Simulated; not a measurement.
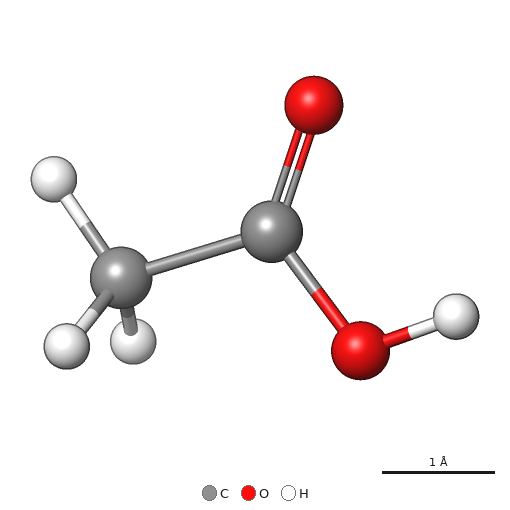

Source: calculation with the program.

The picture shows a molecular structure as a ball-and-stick model.

Geometry: a fixed input geometry, not necessarily a minimum.

### Count the atoms of each element.

C₂H₄O₂, 8 atoms: 2 carbon, 4 hydrogen and 2 oxygen.

### Name some functional groups or characteristic bonds that it holds.

Among them: carboxylic acid.

### Write the SMILES.

CC(=O)O
